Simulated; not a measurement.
# What Al6Si (built on the sites of a database entry of SiB6) distorts into, part 3 of 3

Which phase does Al6Si (built on the sites of a database entry of SiB6) fall into along its unstable mode, and how much energy does it gain?

DFT PBEsol, scalar-relativistic, plane waves, PAW.

So far. Step 5 (Energy along the mode, all amplitudes (two of the runs …): The lowest of the steps tried is the last one, at 0.6 Å, 27.0 meV/atom below the parent; the bottom of the well need not coincide with a step. Step 7 (The new phase in its own primitive cell): The largest force component left is 0.72 meV/Å and the pressure is -0.002 GPa, within the tolerances set. The cell now holds 17.39 Å³/atom.

The structure was built from a prototype and need not be the compound's stable phase.

## 8. Modes of the new phase

A relaxed structure may still be a saddle point, so its zone-centre modes are computed. No field response is asked, since the mesh shows no gap.

Input file input.yaml:

```yaml
crystal:
  lattice:
    - [3.2472883259, -4.0480567977, 0.0004442374]
    - [3.2472883259, 4.0480567977, 0.0004442374]
    - [-1.118398411, 0.0, 4.6313112258]
  atoms:
    - { symbol: Si, position: [0.0, 0.0, 0.0] }
    - { symbol: Al, position: [0.3270427599, 0.3270427599, 0.7664552576] }
    - { symbol: Al, position: [0.1361497803, 0.5073214536, 0.2718693401] }
    - { symbol: Al, position: [0.6729572401, 0.6729572401, 0.2335447424] }
    - { symbol: Al, position: [0.8638502197, 0.4926785464, 0.7281306599] }
    - { symbol: Al, position: [0.4926785464, 0.8638502197, 0.7281306599] }
    - { symbol: Al, position: [0.5073214536, 0.1361497803, 0.2718693401] }
kpoints:
  mp_grid: { grid: [6, 6, 6] }
hamiltonian:
  xc: pbesol
scf:
  occupations: { method: methfessel_paxton, width: 0.15 }
output:
  eigenvalues: true
phonons:
  method: dfpt
```

Run with:

```
dft run input.yaml --threads 8 --pin off --max-ram 14336MiB --backend cpu --events-out ev --progress --plain --runs-dir out
```

Numbers of over 12 decimals in the logs are rounded to 6 here.

The program printed:

```text
[...]
Crystal: 7 atoms, lattice volume = 121.763 Å³
Basis set: ecut = 420 eV, 2363 PW (Γ), exchange–correlation on 72×72×64 points (8 copies of the dense FFT grid, shifted against one another)
Bands: 18, of which v1, the nominal top of the filled ones, is band 11 counted from 1 (10 counted from 0)
Symmetry: 4 space group operations
k-points: 112 of 216 (irreducible under 1 space group operation, time reversal used)
[...]
SCF iter   1: F=—  HF=-3767.577208 eV  |F-HF|=—  |Δ(HF+E_count)|=         —  Δρ=1.81e-3  dr2=6.50e-3  ethr=1.77e-3  ⟨swp⟩=6.6  Hψ=12453  notcnv=0
[...]
SCF iter   8: F=-3767.576601 eV  HF=-3767.576601 eV  |F-HF|=1.36e-12  |Δ(HF+E_count)|=  1.27e-11  S|Δr|=    0.00e0  Δρ=2.98e-8  dr2=1.43e-12  ethr=1.00e-12  ⟨swp⟩=8.8  Hψ=9810  notcnv=0
SCF 1 converged in 8 iterations: F = -3767.576601 eV  dr2 = 1.43e-12
[...]
SCF converged after 8 iterations
[...]
Free energy (F): -3767.576601 eV
[...]
Internal energy: -3767.578240 eV  (E = F + TS)
E sigma→0 (E₀):  -3767.577011 eV
Entropy (-TS):   0.001639 eV (0.234 meV/atom)
Fermi energy:    7.360561 eV
[...]
--- Band table (eV; the first three rows and the last of 112) ---
  k-point 0: bands = [... 7 lower, 4.5794, 5.0105, 5.7591, 6.2843, 7.0955, 7.5018, 9.0980, 10.1728, ... 3 higher]
  k-point 1: bands = [... 7 lower, 4.6855, 5.0787, 5.0906, 6.0145, 8.0206, 8.3867, 8.4670, 9.1075, ... 3 higher]
  k-point 2: bands = [... 7 lower, 4.1445, 5.0328, 5.9466, 6.1643, 7.2000, 7.8389, 8.2809, 8.7055, ... 3 higher]
  k-point 111: bands = [... 7 lower, 3.3659, 8.0568, 8.4765, 8.6275, 9.6231, 10.4711, 10.5579, 10.7213, ... 3 higher]
[...]
k mesh reduced under 1 symmetry operation, with k and −k counted as one. Each operation leaves every solved perturbation unchanged. A smaller set is not used because it would not reduce the number of displacements times k-points to solve
  ASR residual: 3.313e-5 → 0.000e0 eV/Å²; symmetrization residual: 1.443e-6 eV/Å²
  ASR residual per site (eV/Å²): 1.22e-5 3.31e-5 1.56e-5 3.31e-5 1.56e-5 1.56e-5 1.56e-5
[...]
```

Wall time 21 s (8 threads of Arm Neoverse V2, shared host); peak memory 1.2 GiB.

This step gave:

```yaml
sum_rule_residual_before_enforcement: 3.31e-5 eV/Å²
point_group: 2/m
highest_optical_mode_at_the_zone_centre_no_lo_to_term: 356.6 cm⁻¹
lowest_optical_zone_centre_mode: -26.97 cm⁻¹
```

Patterns of degenerate modes are one choice out of their space. Modes at Γ, with each element's share of the kinetic energy (negative means imaginary):

```
mode  frequency (cm⁻¹)  symmetry  Si %  Al %
   1             -27.0        Bu    43    57
   2               0.0  acoustic    15    85
   3               0.0  acoustic    15    85
   4               0.0  acoustic    15    85
   5              84.7        Au    47    53
   6             103.6        Bg     0   100
   7             113.9        Au    21    79
   8             147.9        Ag     0   100
   9             167.3        Bg     0   100
  10             176.8        Bu    39    61
  11             195.7        Ag     0   100
  12             216.0        Ag     0   100
  13             229.6        Bu     5    95
  14             251.6        Bu    43    57
  15             256.7        Au    17    83
  16             279.6        Bg     0   100
  17             310.7        Ag     0   100
  18             312.3        Bg     0   100
  19             337.2        Au     0   100
  20             344.0        Bu    40    60
  21             356.6        Ag     0   100
```

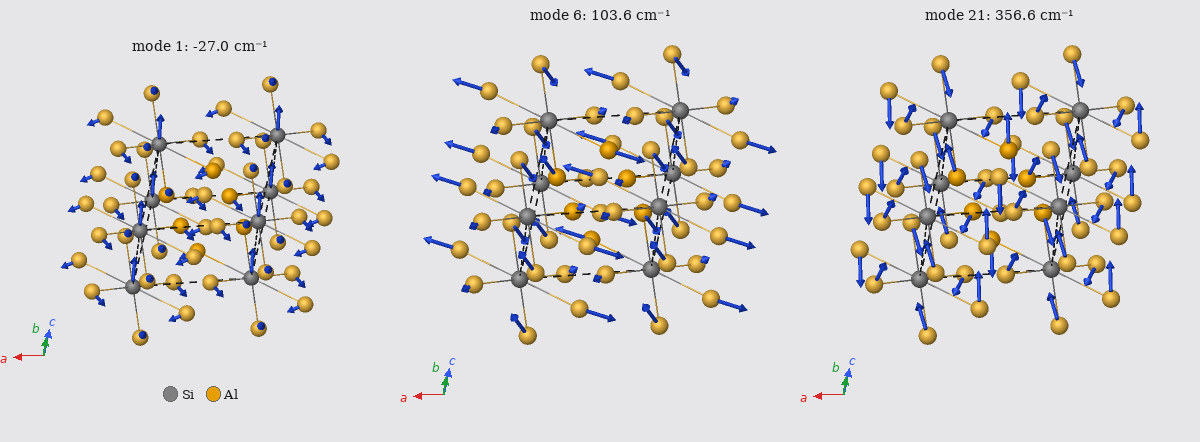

Displacement patterns of modes 1, 6 and 21 at Γ; arrows are exaggerated. Some periodic images of atoms are drawn too.

Before it was imposed, the acoustic sum rule was missed by 3.3e-5 eV/Å². Small misses are needed for a sound result but don't prove that mesh and cutoff are converged. The lowest optical mode is imaginary, 27.0i cm⁻¹, so the energy falls along it.

## 9. The phases reached

The phases reached along the modes that were followed are set side by side.

Energies are those of the first relaxation, on the mesh of the frozen mode; space group, volume and gap are those of the last relaxation. Phases, by row:

```
          mode frozen in  space group  energy from parent (meV/atom)  volume (Å³/atom)  gap on mesh (eV)  lowest zone-centre optical mode (cm⁻¹)  largest shift (Å)
                  parent        Pm-3m                              0             33.21                 0                                       –                  –
q = (0, 0, 0), 143i cm⁻¹       P4/mmm                         -311.3             33.27                 0                                  -183.7              2.735
q = (0, 0, 0), 143i cm⁻¹          R3m                         -786.7             22.85                 0                                   -80.5               4.03
q = (0, 0, 0), 143i cm⁻¹         Amm2                         -571.4             23.62                 0                                  -139.9              2.461
 q = (0, 0, 0), 70i cm⁻¹         P4/m                         -562.1             22.26                 0                                  -137.1              1.224
 q = (0, 0, 0), 70i cm⁻¹          R-3                          -1151             15.78                 0                                   152.2              1.168
 q = (0, 0, 0), 70i cm⁻¹         C2/m                          -1027             17.39                 0                                     -27              1.096
```

## 10. What came out

```
unstable mode of the parent                                                      : q = (0, 0, 0), 70i cm⁻¹
depth at the lowest point sampled                                                : 27.0 meV/atom
largest atomic shift at that point                                               : 0.6 Å
space group reached (within 0.01 Å)                                              : C2/m
energy gained over the parent (first relaxation, on the mesh of the frozen mode) : 1027 meV/atom
volume per atom, phase reached                                                   : 17.4 Å³
lowest optical zone-centre mode, phase reached                                   : -27.0 cm⁻¹
highest optical mode at the zone centre (no LO-TO term), phase reached           : 357 cm⁻¹
```

What this shows: Along this mode the structure falls into C2/m, 1027 meV/atom below the parent. At the parent's cell the well is 27.00 meV/atom deep on the steps tried, with its lowest point at a shift of 0.6 Å. That is the last step tried, so the steps alone don't bracket the bottom of the well. Relaxing atoms and cell changes the gain by +999.69 meV/atom against the lowest step (energies at zero smearing). Most of the total comes from this relaxation. The new phase still has an imaginary mode at the zone centre of its cell, so it is a saddle point on the way to a lower structure. Of the 6 patterns followed to their end from this parent, this one ends 125 meV/atom above the lowest, R-3. Each path keeps the symmetry of its pattern, so a lower phase may lie along a pattern not tried. With no gap, or one that is small against the smearing, the frequencies hang on the k mesh and the smearing, most of all near Kohn anomalies. The starting cell was built on a prototype and not taken from a measurement, so the phase need not exist.

[Logs are printed without paths, hosts, clocks, repeated set-up lines and the standing remarks that a program may print on its own settings, such as how far it seeks lower states.]

[Hosts, paths, dates, database ids (printed as entryN), source tags and the programs' standing remarks are cut or masked in the printed files.]
